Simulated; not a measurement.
# Geometry relaxation of W4Te8N (part 1 of 3)

System: W4Te8N (slab, 13 atoms in the cell).
Method: DFT PBE+D3(BJ), scalar-relativistic, plane waves, PAW, PAW set soft_1, spin-polarised.

The input holds or restrains some coordinates. Forces given for the steps count only the free coordinates. Figures and captions count atoms from 1; the log counts them from 0 in places.

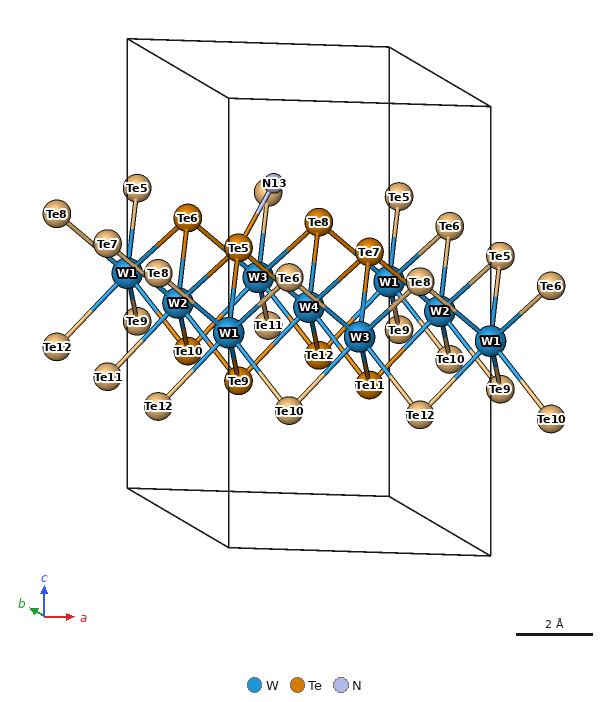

Fig. 1: The input geometry (ball-and-stick view of the cell of the calculation, with the vacuum cut short, seen slightly off an axis; neighbours outside the cell are drawn fainter; atoms are numbered from 1 in the order of the input). An atom can appear more than once, as a periodic image.

The input:
```yaml
crystal:
  lattice:
    - [7.019675483, 1.0e-10, 0.0]
    - [-3.5098377415, 6.0792172946, 0.0]
    - [0.0, 0.0, 19.1482048704]
  atoms:
    - { symbol: W, position: [0.0, 0.0, 0.3041591875] }
    - { symbol: W, position: [0.0, 0.5, 0.3041591875] }
    - { symbol: W, position: [0.5, 0.0, 0.3041591875] }
    - { symbol: W, position: [0.5, 0.5, 0.3041591875] }
    - { symbol: Te, position: [0.1666666667, 0.3333333333, 0.3994215083] }
    - { symbol: Te, position: [0.1666666667, 0.8333333333, 0.3994215083] }
    - { symbol: Te, position: [0.6666666667, 0.3333333333, 0.3994215083] }
    - { symbol: Te, position: [0.6666666667, 0.8333333333, 0.3994215083] }
    - { symbol: Te, position: [0.1666666667, 0.3333333333, 0.2088968667] }
    - { symbol: Te, position: [0.1666666667, 0.8333333333, 0.2088968667] }
    - { symbol: Te, position: [0.6666666667, 0.3333333333, 0.2088968667] }
    - { symbol: Te, position: [0.6666666667, 0.8333333333, 0.2088968667] }
    - { symbol: "N", position: [0.3333333333, 0.4166666667, 0.4865496917], spin: 3.0 }
basis:
  ecutwfc: 420
kpoints:
  mp_grid: { grid: [6, 6, 1] }
hamiltonian:
  xc: pbe
  pseudopotentials: { kind: paw, paw: { folder: soft_1 } }
  dispersion: d3bj
scf:
  occupations: { method: gaussian, width: 0.05 }
output:
  forces: true
  eigenvalues: true
  populations: true
magnetization:
  spin_polarized: true
relax:
  adjacent_minimum: "off"
  f_tol: 0.025
  max_steps: 16
  constraints:
    - { sites: [0, 1, 2, 3, 4, 5, 6, 7, 8, 9, 10, 11] }
    - { sites: [12], fix: xy }
efield:
  axis: 3
  dipole_correction: true
  ramp_width: 0.04
```

Command:
```bash
dft run input.yaml --threads 4 --pin off --max-ram 12288MiB --backend cpu --events-out ev --progress --plain --runs-dir out
```

What the program printed:
```
Engine: dft, aarch64-unknown-linux-gnu
Pseudopotentials: kind: paw
Pseudopotential: W, paw, valence charge 14, recommended cutoff 420 eV (normal), [file]
Pseudopotential: Te, paw, valence charge 16, recommended cutoff 420 eV (normal), [file]
Pseudopotential: N, paw, valence charge 5, recommended cutoff 420 eV (normal), [file]
Functional definition: PBE
  parameter kappa = 0.804
  parameter beta = 0.06672455060314922
  exchange = pbe_x(kappa = kappa, mu = beta*pi^2/3)
  correlation = pbe_c(beta = beta)
Crystal: 13 atoms, lattice volume = 817.133 Å³
Basis set: ecut = 420 eV, 15909 PW (Γ), exchange–correlation on 96×96×256 points (8 copies of the dense FFT grid, shifted against one another)
Bands: 116, of which v1, the nominal top of the filled ones, is band 95 counted from 1 (94 counted from 0)
Symmetry: 2 space group operations
k-points: 13 of 36 (time reversal used)
Non-local potential: W, projectors of the file, l = 0: 3, l = 1: 2, l = 2: 2, l = 3: 1
Non-local potential: Te, projectors of the file, l = 0: 2, l = 1: 2, l = 2: 2, l = 3: 1
Non-local potential: N, projectors of the file, l = 0: 2, l = 1: 2, l = 2: 1
PAW form: soft (Blöchl's): semilocal exchange-correlation on the pseudo side does not see the compensation charge
PAW one-centre angular grid: W, 590 points (default); XC on 64 Gauss nodes
PAW one-centre angular grid: Te, 590 points (default); XC on 64 Gauss nodes
PAW one-centre angular grid: N, 110 points (default); XC on 64 Gauss nodes
Initial density: superposition of atomic densities (neutral atoms: chi_scale 0, normalization atom)
Starting moments: Σ|m| = 3 μB on 1 of 13 sites
Initial wavefunctions: pseudopotential atomic-orbital guess
Functional: x = pbe(κ = 0.804, μ = 0.2195149727645171), c = pbe(β = 0.06672455060314922)
SCF iter   1: F=—  HF=-97768.798764 eV  |F-HF|=—  |Δ(HF+E_count)|=         —  Δρ=1.64e-2 (↑1.22e-2 ↓1.64e-2)  dr2=1.07e1  dr2_m=7.89e-1  M=1.575 μB ∫|m|=1.962 μB  β_m=0.63  ethr=3.10e-3  p=-0.000 e·Å  D=-6.42e-6 V/Å  ΔV_dip=0.00 eV  dr2_dipole=4.52e-3  V_vac-E_F(+/−)=5.18/5.18 eV  ⟨swp⟩=8.6  Hψ=13559  notcnv=0  defer=20
Mixer restart at iter 1: flushing history
efield: sawtooth ramp at fractional position 0.8277 (placed from the atoms, in the widest stretch of the axis that holds none; the zero of the levels goes with the place), width 0.0400; the density the first Hamiltonian is built on has a dipole p = -0.000 e·Å; the dipole correction subtracts the counter field D = -6.42e-6 V/Å, which shifts the + side's vacuum level by +0.00 eV against the − side's; the planar-averaged density in the ramp window peaks in size at 2.9e-6 e/Å³
preconditioner: auto → LDOS  [metal: Δε(μ)=0.014 eV  Ē_g=7.733 eV  σ=0.050 eV  W_gap=0.16  n_scr=138 (ndim 8)  ℏωp=11.3 eV  f_vac=0.593  D(μ)=7.92/eV (n_scr^D=38)]
spin=Collinear: LDOS preconditioning applied to the charge; magnetization (m = ρ↑ − ρ↓) channel mixes plain (no charge-response kernel on spin).
SCF iter   2: F=—  HF=-97768.354188 eV  |F-HF|=—  |Δ(HF+E_count)|=   4.45e-1  Δρ=1.22e-2 (↑8.30e-3 ↓1.22e-2)  dr2=2.59e0  dr2_m=4.42e-1  M=1.012 μB ∫|m|=1.748 μB  β_m=0.55  ethr=3.10e-3  p=-0.173 e·Å  D=-3.82e-2 V/Å  ΔV_dip=0.73 eV  dr2_dipole=4.52e-2  V_vac-E_F(+/−)=4.94/4.21 eV  ⟨swp⟩=2.2  Hψ=4325  notcnv=0  defer=366  κ⁻¹=1.0e0(r=1)
preconditioner: auto → Resta (q_TF=auto, 2.138 Å⁻¹)  ε∞=3.1  [insulator: Δε(μ)=0.086 eV  Ē_g=7.849 eV  σ=0.050 eV  W_gap=0.78  n_scr=138 (ndim 8)  ℏωp=11.4 eV  f_vac=0.594  D(μ)=1.37/eV (n_scr^D=2)  ε∞_Penn≈3.1  vacuum switching on, ρ_ref=4.5e-3 e/Å³]
spin=Collinear: Resta preconditioning applied to the charge; magnetization (m = ρ↑ − ρ↓) channel mixes plain (no charge-response kernel on spin).
density mixer auto → broyden: gapped, with many states about μ (density of states about μ 0.53 of a free-electron gas's, 138 screened modes)
SCF iter   3: F=—  HF=-97768.665361 eV  |F-HF|=—  |Δ(HF+E_count)|=   3.11e-1  Δρ=6.90e-3 (↑4.77e-3 ↓6.90e-3)  dr2=7.16e-1  dr2_m=1.15e-1  M=1.000 μB ∫|m|=1.531 μB  β_m=1.00  ethr=1.37e-3  p=-0.153 e·Å  D=-3.38e-2 V/Å  ΔV_dip=0.65 eV  dr2_dipole=3.68e-2  V_vac-E_F(+/−)=4.94/4.29 eV  ⟨swp⟩=2.4  Hψ=4036  notcnv=0  defer=377  κ⁻¹=2.4e-1(r=2)
SCF iter   4: F=—  HF=-97768.814684 eV  |F-HF|=—  |Δ(HF+E_count)|=   1.49e-1  Δρ=3.26e-3 (↑3.01e-3 ↓3.26e-3)  dr2=2.70e-1  dr2_m=8.38e-3  M=1.000 μB ∫|m|=1.409 μB  β_m=0.47  ethr=3.79e-4  p=-0.231 e·Å  D=-5.11e-2 V/Å  ΔV_dip=0.98 eV  dr2_dipole=1.77e-4  V_vac-E_F(+/−)=5.18/4.20 eV  ⟨swp⟩=2.5  Hψ=4170  notcnv=0  defer=374  κ⁻¹=5.4e-2(r=3)
SCF iter   5: F=—  HF=-97769.014756 eV  |F-HF|=—  |Δ(HF+E_count)|=         —  Δρ=1.77e-3 (↑1.77e-3 ↓1.53e-3)  dr2=5.93e-2  dr2_m=3.71e-3  M=1.000 μB ∫|m|=1.193 μB  β_m=1.00  ethr=1.43e-4  p=-0.261 e·Å  D=-5.77e-2 V/Å  ΔV_dip=1.10 eV  dr2_dipole=7.06e-4  V_vac-E_F(+/−)=5.44/4.33 eV  ⟨swp⟩=2.5  Hψ=4239  notcnv=0  defer=374  κ⁻¹=5.4e-2(r=3)
SCF iter   6: F=—  HF=-97768.944048 eV  |F-HF|=—  |Δ(HF+E_count)|=   7.07e-2  Δρ=1.08e-3 (↑9.31e-4 ↓1.08e-3)  dr2=2.38e-2  dr2_m=6.42e-4  M=1.000 μB ∫|m|=1.175 μB  β_m=1.00  ethr=3.14e-5  p=-0.275 e·Å  D=-6.09e-2 V/Å  ΔV_dip=1.17 eV  dr2_dipole=1.30e-5  V_vac-E_F(+/−)=5.45/4.28 eV  ⟨swp⟩=2.0  Hψ=4336  notcnv=0  defer=374  κ⁻¹=1.7e-3(r=4)
SCF iter   7: F=—  HF=-97768.919235 eV  |F-HF|=—  |Δ(HF+E_count)|=   2.48e-2  Δρ=6.27e-4 (↑4.20e-4 ↓6.27e-4)  dr2=4.23e-3  dr2_m=1.04e-3  M=1.000 μB ∫|m|=1.224 μB  β_m=1.00  ethr=1.26e-5  p=-0.283 e·Å  D=-6.26e-2 V/Å  ΔV_dip=1.20 eV  dr2_dipole=6.87e-5  V_vac-E_F(+/−)=5.38/4.18 eV  ⟨swp⟩=2.1  Hψ=4079  notcnv=0  defer=383  κ⁻¹=3.1e-4(r=5)
SCF iter   8: F=—  HF=-97768.923647 eV  |F-HF|=—  |Δ(HF+E_count)|=   4.41e-3  Δρ=2.12e-4 (↑1.81e-4 ↓2.12e-4)  dr2=1.44e-3  dr2_m=6.26e-5  M=1.000 μB ∫|m|=1.276 μB  β_m=1.00  ethr=2.24e-6  p=-0.280 e·Å  D=-6.21e-2 V/Å  ΔV_dip=1.19 eV  dr2_dipole=2.55e-5  V_vac-E_F(+/−)=5.33/4.14 eV  ⟨swp⟩=2.6  Hψ=4273  notcnv=0  defer=383  κ⁻¹=2.0e-4(r=6)
SCF iter   9: F=—  HF=-97768.923372 eV  |F-HF|=—  |Δ(HF+E_count)|=   2.75e-4  Δρ=1.19e-4 (↑1.19e-4 ↓1.09e-4)  dr2=4.73e-4  dr2_m=1.01e-5  M=1.000 μB ∫|m|=1.284 μB  β_m=1.00  ethr=7.62e-7  p=-0.278 e·Å  D=-6.16e-2 V/Å  ΔV_dip=1.18 eV  dr2_dipole=9.80e-6  V_vac-E_F(+/−)=5.31/4.13 eV  ⟨swp⟩=2.0  Hψ=4016  notcnv=0  defer=383  κ⁻¹=6.2e-5(r=7)
SCF iter  10: F=—  HF=-97768.923027 eV  |F-HF|=—  |Δ(HF+E_count)|=   3.44e-4  Δρ=6.68e-5 (↑6.51e-5 ↓6.68e-5)  dr2=9.99e-5  dr2_m=9.83e-6  M=1.000 μB ∫|m|=1.278 μB  β_m=1.00  ethr=2.50e-7  p=-0.277 e·Å  D=-6.12e-2 V/Å  ΔV_dip=1.17 eV  dr2_dipole=5.53e-7  V_vac-E_F(+/−)=5.31/4.14 eV  ⟨swp⟩=2.0  Hψ=4017  notcnv=0  defer=383  κ⁻¹=7.8e-6(r=8)
SCF iter  11: F=—  HF=-97768.923026 eV  |F-HF|=—  |Δ(HF+E_count)|=   1.38e-6  Δρ=3.24e-5 (↑3.24e-5 ↓3.13e-5)  dr2=2.27e-5  dr2_m=1.18e-6  M=1.000 μB ∫|m|=1.271 μB  β_m=1.00  ethr=5.29e-8  p=-0.276 e·Å  D=-6.11e-2 V/Å  ΔV_dip=1.17 eV  dr2_dipole=2.23e-7  V_vac-E_F(+/−)=5.31/4.14 eV  ⟨swp⟩=2.7  Hψ=4036  notcnv=0  defer=383  κ⁻¹=9.0e-6(r=8)
SCF iter  12: F=—  HF=-97768.923039 eV  |F-HF|=—  |Δ(HF+E_count)|=   1.31e-5  Δρ=1.76e-5 (↑1.64e-5 ↓1.76e-5)  dr2=5.68e-6  dr2_m=6.61e-7  M=1.000 μB ∫|m|=1.269 μB  β_m=1.00  ethr=8.27e-9  p=-0.275 e·Å  D=-6.10e-2 V/Å  ΔV_dip=1.17 eV  dr2_dipole=2.48e-7  V_vac-E_F(+/−)=5.31/4.14 eV  ⟨swp⟩=16.2  Hψ=17609  notcnv=0  κ⁻¹=1.8e-5(r=8)
SCF iter  13: F=—  HF=-97768.923042 eV  |F-HF|=—  |Δ(HF+E_count)|=   2.62e-6  Δρ=1.12e-5 (↑1.12e-5 ↓1.11e-5)  dr2=1.75e-6  dr2_m=4.11e-7  M=1.000 μB ∫|m|=1.269 μB  β_m=1.00  ethr=3.01e-9  p=-0.275 e·Å  D=-6.09e-2 V/Å  ΔV_dip=1.17 eV  dr2_dipole=4.22e-10  V_vac-E_F(+/−)=5.31/4.14 eV  ⟨swp⟩=5.1  Hψ=8160  notcnv=0  κ⁻¹=5.8e-5(r=8)
SCF iter  14: F=-97768.923045 eV  HF=-97768.923044 eV  |F-HF|=7.08e-7  |Δ(HF+E_count)|=   2.23e-6  Δρ=6.33e-6 (↑5.48e-6 ↓6.33e-6)  dr2=3.57e-7  dr2_m=1.40e-7  M=1.000 μB ∫|m|=1.269 μB  ethr=9.28e-10  p=-0.275 e·Å  D=-6.09e-2 V/Å  ΔV_dip=1.17 eV  dr2_dipole=1.06e-9  V_vac-E_F(+/−)=5.31/4.14 eV  ⟨swp⟩=5.1  Hψ=7837  notcnv=0
SCF 1 converged in 14 iterations: F = -97768.923045 eV  dr2 = 3.57e-7
  greatest PAW one-centre occupation: 0.999 electrons in one spin orbital (limit 2), on the W atom at site 3 (counted from 0), in its partial waves of l = 0
relax step   1: F+E_penalty+E_count = -97768.92304473 eV  Δ(F+E_penalty+E_count) = +0.000e0 eV  max|allowed force component| = 9.569e-2 eV/Å  Δτ_max = 0.0000 Å  (14 SCF iters, dr2 threshold 1.56e-5 eV, accepted)
Initial density: handed on by an earlier stage of this run
Starting moments: Σ|m| = 3 μB on 1 of 13 sites; this step starts from the density that it was given
Initial wavefunctions: those handed on with the density
iter 1 solved again at ethr=6.33e-8 eV; its pass at ethr=3.10e-3 eV (dr2=1.20e-4 eV) is discarded
```

Run time: the PBE+D3(BJ) relaxation behind this (13 atoms in its input) took 4.4 min of wall time on 4 threads of Arm Neoverse V1, with a peak memory of 3.1 GiB. The host was shared, and the program was a development build.
